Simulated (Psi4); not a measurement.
**SnO: single-point calculation (part 1 of 2)**

SnO (tin(ii) oxide), multiplicity 3, SMILES [O]=[Sn], computed with CCSD/def2-TZVP, UHF, core potentials def2 (Psi4 1.11).

The geometry is that of the parent species in another charge or spin state. The geometry comes from this level: PBE0-D4/def2-TZVP.

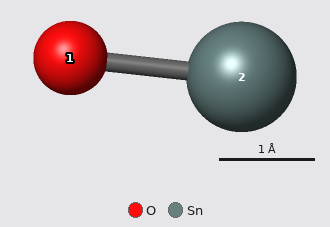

The structure (ball-and-stick view, seen at an oblique angle; atoms are numbered from 1 in the order of the input). Sticks mark near contacts. Bond lengths as drawn: O–Sn 1.82 Å.

Summary

```tsv
quantity	value
outcome	converged
total energy	−288.648585 hartree
SCF energy	−288.158278 hartree
MP2 energy	−288.640604 hartree
CCSD energy	−288.648585 hartree
correlation energy	−0.490307 hartree
basis functions	81
T1 diagnostic	0.055
⟨S²⟩	2.038
hardware	1 thread of Intel Xeon @ 2.70GHz, 189 GiB of memory available, shared host
wall time	54 s
peak memory	0.53 GiB
```

Remarks

Also noted for this run: large T1.

Input (calc.dat)
```
memory 1600 mb

molecule geom {
  0 3
  O      0.00000000     0.00000000    -0.01337926
  Sn     0.00000000     0.00000000     3.42165150
  units bohr
  symmetry c1
}

set reference uhf
set puream true
set scf_type pk
set num_frozen_docc 5
set maxiter 100

energy('ccsd/def2-TZVP')
print_variables()
```

Command:
```bash
psi4 -n 1 calc.dat calc.out
```

Log
```
Psi4 1.11 release

   => Loading Basis Set <=

    Name: DEF2-TZVP
    Role: ORBITAL
    Keyword: BASIS

    !!!  WARNING: ECP capability is in beta. Please check occupations closely.  !!!

         ---------------------------------------------------------
                                   SCF
                              UHF Reference
                        1 Threads,   1525 MiB Core
         ---------------------------------------------------------

  ==> Geometry <==

    Molecular point group: c1
    Full point group: C_inf_v

    Geometry (in Bohr), charge = 0, multiplicity = 3:

       Center              X                  Y                   Z               Mass
    ------------   -----------------  -----------------  -----------------  -----------------
         O            0.000000000000     0.000000000000    -3.030732087312    15.994914619570
         SN           0.000000000000     0.000000000000     0.404298672688   119.902201630000

  Running in c1 symmetry.

  Rotational constants: A = ************  B =      0.36152  C =      0.36152 [cm^-1]
  Rotational constants: A = ************  B =  10838.14184  C =  10838.14184 [MHz]
  Nuclear repulsion =   51.236804645091453

  Charge       = 0
  Multiplicity = 3
  Electrons    = 30
  Nalpha       = 16
  Nbeta        = 14

  ==> Algorithm <==

  SCF Algorithm Type is PK.
  DIIS enabled.
  MOM disabled.
  Fractional occupation disabled.
  Guess Type is SAD.
  Energy threshold   = 1.00e-08
  Density threshold  = 1.00e-08
  Integral threshold = 1.00e-12

  ==> Primary Basis <==

  Basis Set: DEF2-TZVP
    Blend: DEF2-TZVP
    Number of shells: 27
    Number of basis functions: 81
    Number of Cartesian functions: 95
    Spherical Harmonics?: true
    Max angular momentum: 3

  Core potential: DEF2-TZVP
    Number of shells: 4
    Number of ECP primitives: 18
    Number of ECP core electrons: 28
    Max angular momentum: 3

  ==> Integral Setup <==

  Using in-core PK algorithm.
   Calculation information:
      Number of atoms:                   2
      Number of AO shells:              27
      Number of primitives:             49
      Number of atomic orbitals:        95
      Number of basis functions:        81

      Integral cutoff                 1.00e-12
      Number of threads:                 1

  Performing in-core PK
  Using 11032362 doubles for integral storage.
  We computed 69279 shell quartets total.
  Whereas there are 71631 unique shell quartets.

  ==> DiskJK: Disk-Based J/K Matrices <==

    J tasked:                  Yes
    K tasked:                  Yes
    wK tasked:                  No
    Memory [MiB]:             1144
    Schwarz Cutoff:          1E-12

  Minimum eigenvalue in the overlap matrix is 3.6631861997E-03.
  Reciprocal condition number of the overlap matrix is 8.6247584685E-04.
    Using symmetric orthogonalization.

  ==> Pre-Iterations <==

  SCF Guess: Superposition of Atomic Densities via on-the-fly atomic UHF (no occupation information).

 WARNING: Atomic UHF is not converging! Try casting from a smaller basis or call Rob at CCMST.
   -------------------------
    Irrep   Nso     Nmo
   -------------------------
     A         81      81
   -------------------------
    Total      81      81
   -------------------------

  ==> Iterations <==

                        Total Energy        Delta E     RMS |[F,P]|

   @UHF iter SAD:  -286.25320960571486   -2.86253e+02   0.00000e+00
   @UHF iter   1:  -287.80593567721360   -1.55273e+00   9.88391e-03 DIIS/ADIIS
   @UHF iter   2:  -287.29438228009582    5.11553e-01   1.67662e-02 DIIS/ADIIS
   @UHF iter   3:  -288.11247662295102   -8.18094e-01   1.37314e-03 DIIS/ADIIS
   @UHF iter   4:  -288.12503225667774   -1.25556e-02   9.30529e-04 DIIS/ADIIS
   @UHF iter   5:  -288.13331167858843   -8.27942e-03   6.95039e-04 DIIS/ADIIS
   @UHF iter   6:  -288.14266944555743   -9.35777e-03   5.44104e-04 DIIS/ADIIS
   @UHF iter   7:  -288.15375941605669   -1.10900e-02   3.35113e-04 DIIS/ADIIS
   @UHF iter   8:  -288.15697945154727   -3.22004e-03   2.36010e-04 DIIS/ADIIS
   @UHF iter   9:  -288.15819743947736   -1.21799e-03   6.81717e-05 DIIS
   @UHF iter  10:  -288.15821557708352   -1.81376e-05   5.83060e-05 DIIS
   @UHF iter  11:  -288.15826274007566   -4.71630e-05   3.83705e-05 DIIS
   @UHF iter  12:  -288.15827530644651   -1.25664e-05   1.24391e-05 DIIS
   @UHF iter  13:  -288.15827769714633   -2.39070e-06   4.43141e-06 DIIS
   @UHF iter  14:  -288.15827813197404   -4.34828e-07   2.56090e-06 DIIS
   @UHF iter  15:  -288.15827822816902   -9.61950e-08   1.09083e-06 DIIS
   @UHF iter  16:  -288.15827824670106   -1.85320e-08   6.57208e-07 DIIS
   @UHF iter  17:  -288.15827825421968   -7.51862e-09   6.58052e-07 DIIS
   @UHF iter  18:  -288.15827824904943    5.17025e-09   6.44442e-07 DIIS
   @UHF iter  19:  -288.15827819237848    5.66710e-08   4.66872e-07 DIIS
   @UHF iter  20:  -288.15827815642569    3.59528e-08   2.01875e-07 DIIS
   @UHF iter  21:  -288.15827815266192    3.76377e-09   5.34934e-08 DIIS
   @UHF iter  22:  -288.15827815269540   -3.34808e-11   3.35639e-08 DIIS
   @UHF iter  23:  -288.15827815272098   -2.55795e-11   3.20017e-08 DIIS
   @UHF iter  24:  -288.15827815273144   -1.04592e-11   3.22906e-08 DIIS
   @UHF iter  25:  -288.15827815268369    4.77485e-11   3.02721e-08 DIIS
   @UHF iter  26:  -288.15827815258075    1.02943e-10   2.49727e-08 DIIS
   @UHF iter  27:  -288.15827815245848    1.22270e-10   1.23951e-08 DIIS
   @UHF iter  28:  -288.15827815243762    2.08615e-11   3.56647e-09 DIIS
  Energy and wave function converged.

  ==> Post-Iterations <==

   @Spin Contamination Metric:   3.810374632E-02
   @S^2 Expected:                2.000000000E+00
   @S^2 Observed:                2.038103746E+00
   @S   Expected:                1.000000000E+00
   @S   Observed:                1.000000000E+00

    Orbital Energies [Eh]
    ---------------------

    Alpha Occupied:

       1A    -20.582833     2A     -5.882272     3A     -4.071074
       4A     -4.070670     5A     -4.067116     6A     -1.409293
       7A     -1.339544     8A     -1.333294     9A     -1.333200
      10A     -1.332083    11A     -1.255133    12A     -0.687531
      13A     -0.546979    14A     -0.524811    15A     -0.477969
      16A     -0.251080

    Alpha Virtual:

      17A      0.000295    18A      0.077686    19A      0.167809
      20A      0.181786    21A      0.217641    22A      0.270982
      23A      0.271022    24A      0.292977    25A      0.330595
      26A      0.342570    27A      0.399052    28A      0.617255
      29A      0.698539    30A      0.698639    31A      0.872418
      32A      0.873353    33A      0.882214    34A      0.895982
      35A      0.896119    36A      0.902941    37A      0.902945
      38A      0.964889    39A      1.000376    40A      1.005203
      41A      1.135303    42A      1.306099    43A      1.308089
      44A      1.325948    45A      1.325993    46A      1.548483
      47A      1.811112    48A      1.811130    49A      2.146838
      50A      2.149612    51A      2.254674    52A      2.550252
      53A      2.550323    54A      2.570464    55A      2.570971
      56A      2.606944    57A      2.621307    58A      2.657847
      59A      3.041529    60A      3.044892    61A      3.179737
      62A      3.515272    63A      3.948280    64A      5.558895
      65A      5.558921    66A      5.581103    67A      5.584466
      68A      5.592354    69A      5.592383    70A      5.666231
      71A      6.758955    72A      6.758959    73A      6.914997
      74A      6.916012    75A      7.263108    76A     36.747176
      77A     37.355877    78A     37.357862    79A     37.695826
      80A     44.857869    81A    114.006958

    Beta Occupied:

       1A    -20.543960     2A     -5.878193     3A     -4.072288
       4A     -4.064799     5A     -4.057171     6A     -1.360839
       7A     -1.338629     8A     -1.329260     9A     -1.328093
      10A     -1.325711    11A     -1.134598    12A     -0.469282
      13A     -0.467131    14A     -0.453538

    Beta Virtual:

      15A      0.005379    16A      0.016819    17A      0.051181
      18A      0.111047    19A      0.185428    20A      0.211736
      21A      0.248339    22A      0.309794    23A      0.310194
      24A      0.349280    25A      0.354436    26A      0.379865
      27A      0.436682    28A      0.685844    29A      0.713769
      30A      0.719248    31A      0.876988    32A      0.907927
      33A      0.912926    34A      0.916652    35A      0.928181
      36A      0.931726    37A      0.931935    38A      0.985072
      39A      1.021911    40A      1.048601    41A      1.166989
      42A      1.321513    43A      1.345461    44A      1.348949
      45A      1.349543    46A      1.607248    47A      1.824563
      48A      1.824634    49A      2.206649    50A      2.215955
      51A      2.314416    52A      2.554956    53A      2.555115
      54A      2.574780    55A      2.575058    56A      2.609861
      57A      2.628578    58A      2.700265    59A      3.073341
      60A      3.079008    61A      3.258067    62A      3.537247
      63A      3.998630    64A      5.599789    65A      5.599844
      66A      5.604704    67A      5.604713    68A      5.638334
      69A      5.643579    70A      5.733677    71A      6.791944
      72A      6.791948    73A      7.001406    74A      7.007405
      75A      7.363108    76A     36.748436    77A     37.355290
      78A     37.362109    79A     37.698104    80A     44.880708
      81A    114.007119

    Final Occupation by Irrep:
              A
    DOCC [    14 ]
    SOCC [     2 ]
    NA   [    16 ]
    NB   [    14 ]

  @UHF Final Energy:  -288.15827815243762

   => Energetics <=

    Nuclear Repulsion Energy =             51.2368046450914534
    One-Electron Energy =                -581.8017901631724271
    Two-Electron Energy =                 242.4067073656433990
    Total Energy =                       -288.1582781524376173

  UHF NO Occupations:
  HONO-2 :   14  A 1.9875972
  HONO-1 :   15  A 1.0000000
  HONO-0 :   16  A 1.0000000
  LUNO+0 :   17  A 0.0124028
  LUNO+1 :   18  A 0.0028017
  LUNO+2 :   19  A 0.0022347
  LUNO+3 :   20  A 0.0013870

Computation Completed

Properties will be evaluated at   0.000000,   0.000000,   0.000000 [a0]

Properties computed using the SCF density matrix

 Multipole Moments:

 ------------------------------------------------------------------------------------
     Multipole            Electronic (a.u.)      Nuclear  (a.u.)        Total (a.u.)
 ------------------------------------------------------------------------------------

 L = 1.  Multiply by 2.5417464519 to convert [e a0] to [Debye]
 Dipole X            :          0.0000002            0.0000000            0.0000002
 Dipole Y            :          0.0000001            0.0000000            0.0000001
 Dipole Z            :         16.3221967          -15.3512859            0.9709108
 Magnitude           :                                                    0.9709108

 ------------------------------------------------------------------------------------

	total time  =          3 seconds =       0.05 minutes
 MINTS: Wrapper to libmints.

   Calculation information:
      Number of threads:                 1
      Number of atoms:                   2
      Number of AO shells:              27
      Number of SO shells:              27
      Number of primitives:             49
      Number of atomic orbitals:        95
      Number of basis functions:        81

      Number of irreps:                  1
      Integral cutoff                 1.00e-12
      Number of functions per irrep: [  81 ]

 OEINTS: Overlap, kinetic, potential, dipole, and quadrupole integrals
         stored in file 35.

      Computing two-electron integrals...done
      Computed 1050367 non-zero two-electron integrals.
        Stored in file 33.

	Wfn Parameters:
	--------------------
	Wavefunction         = CCSD
	Number of irreps     = 1
	Number of MOs        = 81
	Number of active MOs = 76
	AO-Basis             = NONE
	Semicanonical        = false
	Reference            = UHF
	Print Level          = 1
```
